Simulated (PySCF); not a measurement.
**Run report: C2H8HfO3, geometry relaxation (part 1 of 2)**

- system: C2H8HfO3
- method: PBE0-D3(BJ)/def2-SVP geometry optimisation, gas phase (PySCF 2.14.0)

The run did not end well.

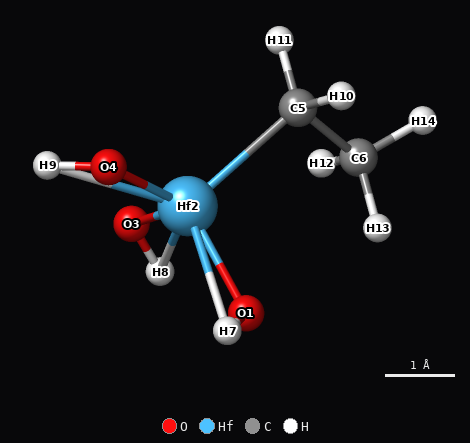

**Figure 1.** The structure as given in the input (ball-and-stick view, seen at a tilt; atoms are numbered from 1 in the order of the input). Sticks mark near contacts. Bond lengths as drawn: C–C 1.55 Å, C–H 1.09 to 1.12 Å, C–Hf 2.17 Å, Hf–O 1.85 to 1.90 Å, H–Hf 2.37 to 2.40 Å and H–O 0.93 to 0.98 Å.

## Input file
```
{"job": {"xc": "PBE0", "basis": "def2-SVP", "d3": "d3bj", "grid": 1, "kind": "geom", "shake": 0.01}, "charge": 0, "multiplicity": 1}
O     -1.601559     1.142969    -0.695390
Hf    -0.089315     0.143702    -1.044793
O     -0.592892    -1.637612    -1.341944
O      0.901930     0.962108    -2.439752
C      1.028171     0.160007     0.820204
C     -0.005008    -0.395128     1.826896
H     -1.621106     1.935740    -1.278298
H     -1.415392    -1.814796    -0.943789
H      0.974070     0.386584    -3.178737
H      1.308385     1.179740     1.165732
H      1.927966    -0.461505     0.876479
H     -0.220362    -1.443593     1.599451
H     -0.957044     0.193001     1.782979
H      0.355678    -0.365825     2.865370
```

The first line tells a small driver script what to run in PySCF; the rest is the geometry in Å.

Run on 1 CPU thread, shared host.

Command:
```bash
OMP_NUM_THREADS=1 python <driver script> task.json out
```

## The program's output
```
step   0  E = -354.29380657  max force = 0.058979
step   1  E = -354.31436034  max force = 0.027911
step   2  E = -354.31980502  max force = 0.009469
step   3  E = -354.32272654  max force = 0.008287
step   4  E = -354.32893471  max force = 0.014958
step   5  E = -354.33178075  max force = 0.012204
step   6  E = -354.33392408  max force = 0.009492
step   7  E = -354.33510277  max force = 0.006793
step   8  E = -354.33566796  max force = 0.004216
step   9  E = -354.33577561  max force = 0.002273
step  10  E = -354.33579751  max force = 0.002031
step  11  E = -354.33583172  max force = 0.001842
step  12  E = -354.33585494  max force = 0.001218
step  13  E = -354.33587149  max force = 0.001120
step  14  E = -354.33588696  max force = 0.000949
step  15  E = -354.33589652  max force = 0.000861
step  16  E = -354.33591263  max force = 0.000830
step  17  E = -354.33593627  max force = 0.001324
step  18  E = -354.33596402  max force = 0.001900
step  19  E = -354.33598771  max force = 0.001486
step  20  E = -354.33600097  max force = 0.001249
step  21  E = -354.33600848  max force = 0.001268
step  22  E = -354.33601838  max force = 0.001494
step  23  E = -354.33602958  max force = 0.001859
step  24  E = -354.33603953  max force = 0.001342
step  25  E = -354.33604475  max force = 0.000942
step  26  E = -354.33604626  max force = 0.000845
step  27  E = -354.33605447  max force = 0.001261
step  28  E = -354.33606577  max force = 0.000945
step  29  E = -354.33606899  max force = 0.001034
step  30  E = -354.33606772  max force = 0.001043
step  31  E = -354.33607104  max force = 0.001018
step  32  E = -354.33607400  max force = 0.000992
step  33  E = -354.33607611  max force = 0.000949
step  34  E = -354.33607525  max force = 0.000911
step  35  E = -354.33607538  max force = 0.000910
step  36  E = -354.33607681  max force = 0.000927
step  37  E = -354.33607822  max force = 0.000936
step  38  E = -354.33607893  max force = 0.000927
step  39  E = -354.33607950  max force = 0.000912
step  40  E = -354.33608037  max force = 0.000892
step  41  E = -354.33608117  max force = 0.000870
step  42  E = -354.33608106  max force = 0.000850
step  43  E = -354.33608107  max force = 0.000848
step  44  E = -354.33608129  max force = 0.000848
step  45  E = -354.33608165  max force = 0.000853
optimisation not converged
```

## Trajectory as extended XYZ (Å, eV, eV/Å), 16 of the 46 frames kept, from step=0 to step=45
```
14
Properties=species:S:1:pos:R:3:forces:R:3 step=0 energy=-9640.82553
O    -1.6016    1.1430   -0.6954   -2.8483   3.0328  -0.1251
Hf   -0.0893    0.1437   -1.0448    2.8390  -0.1487   1.0324
O    -0.5929   -1.6376   -1.3419    0.7942  -2.0730  -1.0780
O     0.9019    0.9621   -2.4398    0.7707   1.2525  -0.5952
C     1.0282    0.1600    0.8202   -0.1001   0.2847   1.3025
C    -0.0050   -0.3951    1.8269   -0.0871   0.5238  -0.2679
H    -1.6211    1.9357   -1.2783   -0.5067  -0.4739   0.7330
H    -1.4154   -1.8148   -0.9438   -1.8871  -1.0261   0.6483
H     0.9741    0.3866   -3.1787    0.5118  -0.5109  -1.5775
H     1.3084    1.1797    1.1657    0.1090  -0.1622  -0.2612
H     1.9280   -0.4615    0.8765    0.3448  -0.0579  -0.1444
H    -0.2204   -1.4436    1.5995   -0.2485  -0.2874   0.0362
H    -0.9570    0.1930    1.7830    0.3515  -0.3858   0.1512
H     0.3557   -0.3658    2.8654   -0.0432   0.0319   0.1458
14
Properties=species:S:1:pos:R:3:forces:R:3 step=3 energy=-9641.61249
O    -1.6453    1.2551   -0.7225    0.0164   0.4261  -0.2349
Hf   -0.0749    0.1481   -1.0598    0.1440   0.1304   0.1836
O    -0.6028   -1.7036   -1.3784   -0.4253  -0.1220   0.2687
O     0.9575    0.9254   -2.5223    0.1264  -0.3962  -0.3613
C     1.0207    0.1581    0.8789   -0.1460  -0.0477   0.0702
C     0.0026   -0.3912    1.8905    0.1320   0.0055   0.0791
H    -1.7528    2.0618   -1.2469   -0.2591  -0.1161   0.2576
H    -1.4562   -1.9973   -1.0279    0.2121  -0.2560  -0.2452
H     1.1038    0.4259   -3.3377    0.1646   0.3523   0.0272
H     1.3246    1.1841    1.1574    0.0175   0.0059  -0.0046
H     1.9415   -0.4518    0.8821    0.0147   0.0027  -0.0200
H    -0.2441   -1.4483    1.6907   -0.0057   0.0041  -0.0179
H    -0.9457    0.1741    1.8769   -0.0052   0.0071  -0.0171
H     0.3646   -0.3546    2.9330    0.0135   0.0038   0.0146
14
Properties=species:S:1:pos:R:3:forces:R:3 step=6 energy=-9641.91719
O    -1.5796    1.4440   -0.8602    0.1959  -0.0352  -0.0503
Hf   -0.1500    0.1473   -1.1183   -0.3261  -0.0868  -0.4088
O    -0.8013   -1.6686   -1.3955   -0.1751   0.0660   0.2213
O     1.0878    0.6624   -2.5316   -0.1730  -0.0646   0.4881
C     0.9016    0.1163    0.8601    0.2409   0.0689  -0.2713
C     0.0384   -0.3634    2.0186   -0.2779   0.0128   0.0830
H    -2.0378    2.2623   -1.0619    0.0476  -0.1763   0.0538
H    -1.4685   -2.3607   -1.3399    0.2726   0.2666  -0.0653
H     1.5595    0.5803   -3.3555    0.0832   0.0042  -0.1149
H     1.2703    1.1459    1.0441   -0.0208  -0.0161   0.0310
H     1.8176   -0.5001    0.7605   -0.0282  -0.0056   0.0605
H    -0.2594   -1.4188    1.8990    0.0592  -0.0129   0.0168
H    -0.9034    0.2105    2.0850    0.0225   0.0108   0.0111
H     0.5183   -0.2718    3.0100    0.0791  -0.0319  -0.0548
14
Properties=species:S:1:pos:R:3:forces:R:3 step=9 energy=-9641.96757
O    -1.5606    1.5126   -0.9332    0.0710  -0.0044   0.0414
Hf   -0.2213    0.1380   -1.1587   -0.0870  -0.0715  -0.0621
O    -0.9590   -1.6347   -1.3609    0.0279   0.0265   0.0898
O     1.1541    0.5329   -2.4493    0.1169   0.0374  -0.0452
C     0.8631    0.1030    0.7890   -0.0390  -0.0177   0.1101
C     0.0426   -0.3392    2.0042    0.0822   0.0490  -0.0638
H    -2.1310    2.2758   -0.9597   -0.0510   0.0273  -0.0113
H    -1.4720   -2.4372   -1.3956   -0.0298  -0.0365  -0.0433
H     1.7965    0.6228   -3.1493   -0.0397   0.0039   0.0052
H     1.2570    1.1265    0.9504   -0.0028   0.0059  -0.0219
H     1.7609   -0.5363    0.6842   -0.0017  -0.0028  -0.0247
H    -0.2556   -1.3975    1.9276   -0.0200   0.0047  -0.0003
H    -0.8838    0.2495    2.1155   -0.0032   0.0010   0.0019
H     0.6026   -0.2306    2.9499   -0.0239  -0.0229   0.0242
14
Properties=species:S:1:pos:R:3:forces:R:3 step=12 energy=-9641.96973
O    -1.5416    1.5209   -0.9366    0.0505  -0.0031   0.0267
Hf   -0.2219    0.1296   -1.1675   -0.0488  -0.0302  -0.0210
O    -0.9772   -1.6386   -1.3418    0.0294   0.0160   0.0626
O     1.1665    0.5175   -2.4504    0.0453   0.0037   0.0140
C     0.8579    0.1004    0.7842    0.0151   0.0104  -0.0280
C     0.0394   -0.3273    2.0001   -0.0225   0.0110   0.0162
H    -2.1192    2.2794   -0.9388   -0.0383   0.0150  -0.0143
H    -1.4722   -2.4524   -1.3762   -0.0255  -0.0252  -0.0411
H     1.8174    0.6129   -3.1408   -0.0137   0.0086  -0.0240
H     1.2573    1.1247    0.9262    0.0012  -0.0042   0.0090
H     1.7507   -0.5445    0.6700   -0.0001  -0.0022   0.0120
H    -0.2733   -1.3819    1.9261   -0.0083   0.0040  -0.0011
H    -0.8823    0.2696    2.1081    0.0032   0.0054  -0.0005
H     0.5918   -0.2245    2.9516    0.0124  -0.0092  -0.0105
14
Properties=species:S:1:pos:R:3:forces:R:3 step=15 energy=-9641.97086
O    -1.5104    1.5264   -0.9402    0.0054   0.0212   0.0125
Hf   -0.2174    0.1112   -1.1728   -0.0160   0.0266  -0.0084
O    -0.9953   -1.6517   -1.3081    0.0118  -0.0218   0.0443
O     1.1735    0.4863   -2.4601    0.0228  -0.0309   0.0058
C     0.8639    0.1000    0.7769    0.0044  -0.0256   0.0169
C     0.0262   -0.2981    1.9910   -0.0284   0.0248  -0.0083
H    -2.0853    2.2880   -0.9302   -0.0016  -0.0284  -0.0176
H    -1.4836   -2.4711   -1.3323    0.0027   0.0264  -0.0374
H     1.8177    0.5591   -3.1603   -0.0303   0.0102   0.0018
H     1.2776    1.1190    0.9123    0.0051   0.0010  -0.0103
H     1.7465   -0.5620    0.6830    0.0003   0.0023  -0.0031
H    -0.3148   -1.3444    1.9237    0.0058   0.0004   0.0021
H    -0.8809    0.3230    2.0869    0.0084   0.0087   0.0021
H     0.5757   -0.2000    2.9443    0.0095  -0.0149  -0.0003
14
Properties=species:S:1:pos:R:3:forces:R:3 step=18 energy=-9641.97270
O    -1.4610    1.5404   -0.9733   -0.0078   0.0203   0.0282
Hf   -0.2222    0.0732   -1.1689    0.0483   0.0179  -0.0405
O    -1.0520   -1.6690   -1.2339    0.0030  -0.0259   0.0511
O     1.1631    0.3626   -2.4844   -0.0196  -0.0275   0.0345
C     0.8839    0.0874    0.7663   -0.0310   0.0061  -0.0021
C     0.0192   -0.2054    1.9921    0.0977   0.0174   0.0089
H    -2.0201    2.3130   -0.9703   -0.0173  -0.0077  -0.0220
H    -1.5419   -2.4875   -1.2364   -0.0068   0.0146  -0.0373
H     1.7872    0.3689   -3.2056    0.0022   0.0156  -0.0242
H     1.3561    1.0856    0.8559   -0.0010   0.0054  -0.0007
H     1.7273   -0.6267    0.7053   -0.0089  -0.0217  -0.0101
H    -0.3979   -1.2251    1.9591   -0.0261   0.0016   0.0024
H    -0.8324    0.4909    2.0704   -0.0132  -0.0066  -0.0011
H     0.5840   -0.1226    2.9381   -0.0196  -0.0094   0.0130
14
Properties=species:S:1:pos:R:3:forces:R:3 step=21 energy=-9641.97391
O    -1.4666    1.5492   -0.9826    0.0351   0.0028   0.0397
Hf   -0.2392    0.0686   -1.1631   -0.0334  -0.0332  -0.0466
O    -1.0941   -1.6615   -1.2108    0.0149   0.0007   0.0652
O     1.1272    0.3115   -2.5055    0.0243   0.0039   0.0206
C     0.8951    0.0721    0.7571    0.0000   0.0298  -0.0063
C     0.0575   -0.1694    2.0108   -0.0284  -0.0120   0.0138
H    -2.0171    2.3275   -0.9950   -0.0275   0.0028  -0.0210
H    -1.5924   -2.4745   -1.2069   -0.0157   0.0015  -0.0375
H     1.7379    0.2957   -3.2380   -0.0056   0.0138  -0.0167
H     1.4074    1.0528    0.8189    0.0126  -0.0108   0.0021
H     1.7068   -0.6771    0.6804   -0.0012  -0.0018   0.0007
H    -0.4095   -1.1685    2.0018    0.0027   0.0027  -0.0028
H    -0.7637    0.5616    2.1023    0.0067   0.0026   0.0001
H     0.6441   -0.1024    2.9448    0.0156  -0.0028  -0.0112
14
Properties=species:S:1:pos:R:3:forces:R:3 step=24 energy=-9641.97475
O    -1.5002    1.5611   -0.9209    0.0331   0.0303   0.0246
Hf   -0.2863    0.0771   -1.1545   -0.0404   0.0089  -0.0256
O    -1.1737   -1.6365   -1.1787    0.0354  -0.0178   0.0515
O     1.0414    0.3275   -2.5360    0.0197  -0.0196  -0.0097
C     0.9207    0.0456    0.7204    0.0096  -0.0389   0.0140
C     0.1432   -0.1707    2.0169   -0.0690   0.0454  -0.0166
H    -2.0352    2.3508   -0.9366   -0.0124  -0.0176  -0.0112
H    -1.6862   -2.4406   -1.1627   -0.0150   0.0046  -0.0361
H     1.6212    0.3049   -3.2939   -0.0243   0.0163   0.0130
H     1.4887    0.9956    0.7642   -0.0022   0.0034  -0.0092
H     1.6873   -0.7450    0.5960    0.0091   0.0127   0.0013
H    -0.3760   -1.1436    2.0258    0.0284  -0.0111   0.0009
H    -0.6358    0.5979    2.1585    0.0174   0.0080   0.0031
H     0.7843   -0.1385    2.9157    0.0106  -0.0246   0.0002
```

Time and hardware: the PBE0-D3(BJ)/def2-SVP geometry optimisation behind this (14 atoms in its input) lasted 13 min of wall time on one thread of Arm Neoverse N1, with a peak memory of 0.63 GiB. The machine was shared with other jobs.
